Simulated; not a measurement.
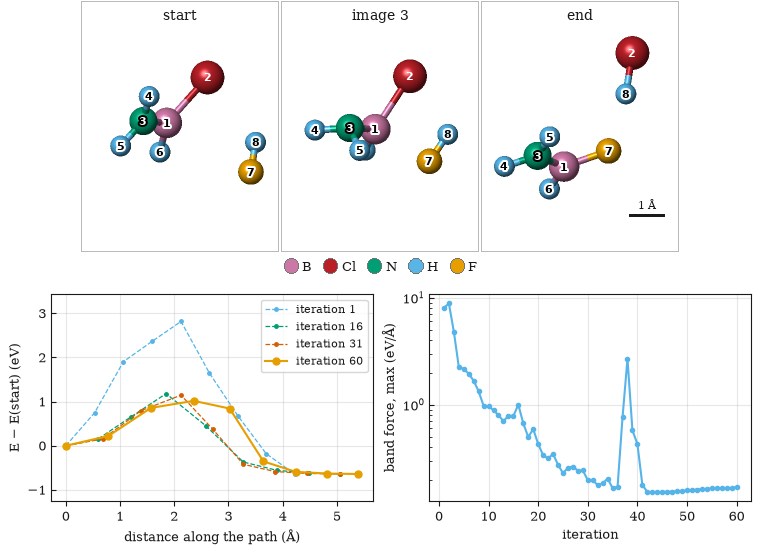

A search for the minimum-energy path of BNH$_{4}$ClF, made up at the start of BNH₃Cl and HF by the nudged elastic band. Images are numbered from 0 (start) to 8 (end). The plot follows the band through its iterations. A ball-and-stick model, seen at a tilt.

Computed with RKS PBE0-D4/6-31G* in the program. Set-up: 7 movable images; climbing image; force threshold 0.03 eV/Å; iteration limit 60; optimiser FIRE; largest step 0.5 Å; starting path through a guess of the saddle point.

**Did the band converge, and can the barrier be trusted?**

The result isn't final. The band hadn't converged when the run stopped after 60 iterations. The largest component of the band force went from 8 to 0.17 eV/Å. The barrier read from it is provisional: over the last two iterations the highest image moved from 1.04 eV to 1.02 eV. The step length is far from the usual. The first iteration put the highest image at 2.82 eV. The energy climbs by 1.02 eV to image 3 and then falls by 1.66 eV, so the end point sits at −0.64 eV.

Limits of the set-up: the start holds two separate molecules, 2.4 Å apart at their closest, whose relative position is a soft coordinate.

Cost: 18 min on 1 thread of Arm Neoverse V1 (shared host), peak memory 0.14 GiB.
